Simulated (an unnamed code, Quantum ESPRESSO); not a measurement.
# How much vacuum between periodic slabs? 12 systems

How wide must the gap between images be before the potential in its middle is the vacuum level?

**Method.** Quantum ESPRESSO 7.5, PBE; structures as built, not relaxed; periodic boundaries. The level is the vacuum level over the Fermi level, or over the highest filled level of the mesh where there is a gap. The pseudopotential set stands with each system; sheets are single layers. Cells with 24 down to 8 Å between the outer atoms of neighbouring images; the level is read mid-gap.

What came out:

| system | level at 24 Å (eV) | narrowest settled gap (Å) | error at the narrowest gap run (meV) | CPU time there over the widest's |
| --- | --- | --- | --- | --- |
| Re(0001), 4 layers [SSSP] | 5.10 | 8 | +6 | 0.39 |
| Ta(100), 5 layers [GBRV] | 3.97 | 10 | +51 | 0.38 |
| Ti(0001), 4 layers [GBRV] | 4.43 | 10 | +21 | 0.44 |
| V(100), 5 layers [SG15] | 3.83 | 8 | +11 | 0.38 |
| Zr(0001), 4 layers [GBRV] | 4.17 | 8 | −1 | 0.35 |
| 1T-CaF2 [GBRV] | 8.73 | 8 | 0 | 0.26 |
| 1T-CaI2 [SG15] | 6.76 | 8 | −7 | 0.37 |
| 1T-CdBr2 [SPMS] | 6.75 | 8 | −2 | 0.28 |
| 1T-GeI2 [GBRV] | 4.37 | 8 | +12 | 0.35 |
| 1T-GeS2 [SG15] | 5.83 | 8 | −7 | 0.27 |
| 1T-MgF2 [SPMS] | 9.59 | 8 | −1 | 0.23 |
| 1T-NiS2 [GBRV] | 5.56 | 8 | −15 | 0.27 |

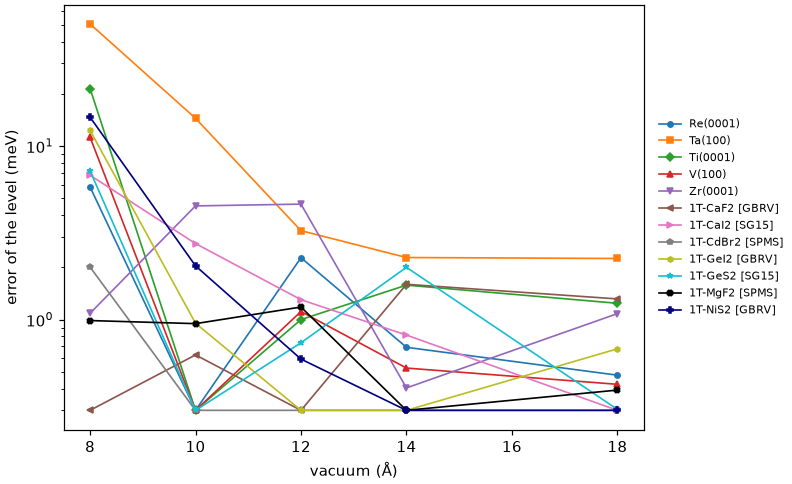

Size of the level's error against the width of the vacuum; errors under 0.3 meV are drawn at 0.3.

**Answer.** Within 20 meV, the gap can shrink to 8 Å for 10 systems, and to no less than 10 Å for Ta(100) and Ti(0001). At the narrowest gap the level lies over 3 meV lower in 3 systems and as much higher in 5.

What the numbers leave out: Unrelaxed model sheets can be far from their real structures. Errors of a few meV are within the SCF slack. Slabs with a dipole would need a correction besides. CPU times come from shared hosts of several kinds and are rough. Magnetic sheets, graphene and its kin, series that mix a Fermi level with a valence top, and 2H sheets in mesh series are left out of these tables, since their level hangs on where the mesh or the smearing puts the zero.

Measured cost of this study's runs, whether or not they are used above (PBE), on shared hosts:

| program | run | formula | atoms | k-mesh | cutoff | hardware | runs | wall time |
| --- | --- | --- | --- | --- | --- | --- | --- | --- |
| Quantum ESPRESSO's pw.x | SCF | various | 3 to 4 | 6×6×1 to 12×12×1 | 45 Ry to 60 Ry | 4 MPI ranks of Arm Neoverse V2 | 24 | 6.2 to 55 s each |
| Quantum ESPRESSO's pp.x | post-processing | various | 3 to 4 | – | – | 4 MPI ranks of Arm Neoverse V2 | 24 | 0.64 to 1.3 s each |
| Quantum ESPRESSO's pw.x | SCF | Ta | 5 | 8×8×1 | 40 Ry | 4 MPI ranks of Intel Xeon 6975P-C (Granite Rapids) | 6 | 23 to 60 s each |
| Quantum ESPRESSO's pp.x | post-processing | Ta | 5 | – | – | 4 MPI ranks of Intel Xeon 6975P-C (Granite Rapids) | 6 | 1.1 to 1.6 s each |
| Quantum ESPRESSO's pw.x | SCF | various | 3 to 4 | 12×12×1 | 40 Ry to 60 Ry | 4 MPI ranks of Arm Neoverse V1 | 24 | 8.2 to 67 s each |
| Quantum ESPRESSO's pp.x | post-processing | various | 3 to 4 | – | – | 4 MPI ranks of Arm Neoverse V1 | 24 | 0.68 to 0.96 s each |
| Quantum ESPRESSO's pw.x | SCF | V; NiS2 | 3 to 5 | 8×8×1 to 12×12×1 | 40 Ry to 60 Ry | 4 MPI ranks of Arm Neoverse N1 | 12 | 16 s to 5 min each |
| Quantum ESPRESSO's pp.x | post-processing | V; NiS2 | 3 to 5 | – | – | 4 MPI ranks of Arm Neoverse N1 | 12 | 0.74 to 1.6 s each |
| Quantum ESPRESSO's pw.x | SCF | GeI2 | 3 | 6×6×1 | 40 Ry | 4 MPI ranks of AMD EPYC 9R45 (Zen 5) | 6 | 3.5 to 9.8 s each |
| Quantum ESPRESSO's pp.x | post-processing | GeI2 | 3 | – | – | 4 MPI ranks of AMD EPYC 9R45 (Zen 5) | 6 | 1.1 to 1.4 s each |

Each time is that of one step. Some steps read the files of earlier runs, which need not all be listed here.
